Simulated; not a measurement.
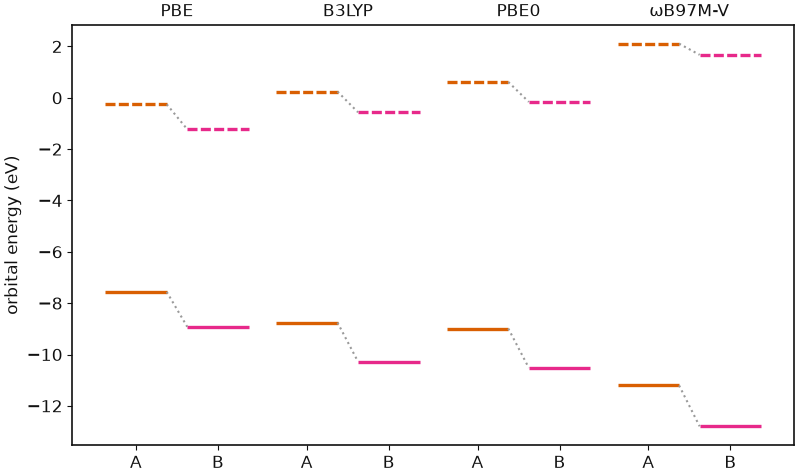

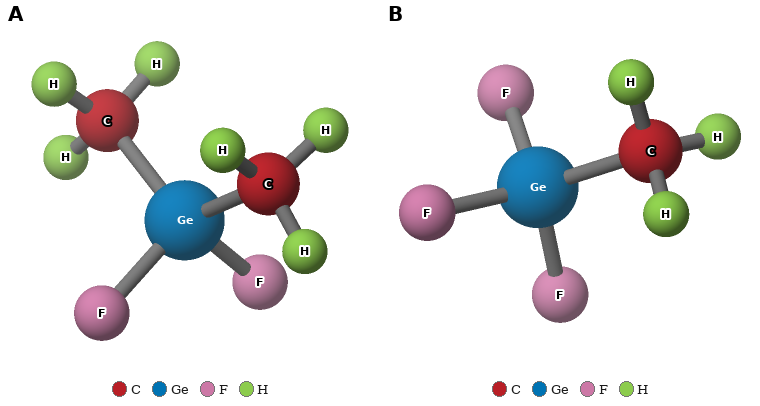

One change: A, C₂H₆F₂Ge (SMILES [CH3][Ge]([CH3])([F])[F]), becomes B, CH₃F₃Ge (SMILES [CH3][Ge]([F])([F])[F]). CH₃ on Ge is replaced by F. HOMO (solid) and LUMO (dashed) computed in def2-TZVPP at PBE0-D4/def2-TZVP geometries, both minima by their frequencies, gas phase. Empty levels above zero depend strongly on the basis.

Question: What does the change do to HOMO and LUMO?

Answer: PBE: the HOMO falls by 1.36 eV, the LUMO falls by 0.97 eV, and the separation goes from 7.31 to 7.69 eV. B3LYP: the HOMO falls by 1.52 eV, the LUMO falls by 0.81 eV, and the separation goes from 9.00 to 9.71 eV. PBE0: the HOMO falls by 1.53 eV, the LUMO falls by 0.78 eV, and the separation goes from 9.60 to 10.36 eV. ωB97M-V: the HOMO falls by 1.59 eV, the LUMO falls by 0.43 eV, and the separation goes from 13.31 to 14.47 eV.

Question: Do the functionals agree on the effect?

Answer: They agree on the direction for both levels; the HOMO shift lies between −1.59 and −1.36 eV and the LUMO shift between −0.97 and −0.43 eV, while the separations themselves differ by up to 6.8 eV between functionals.
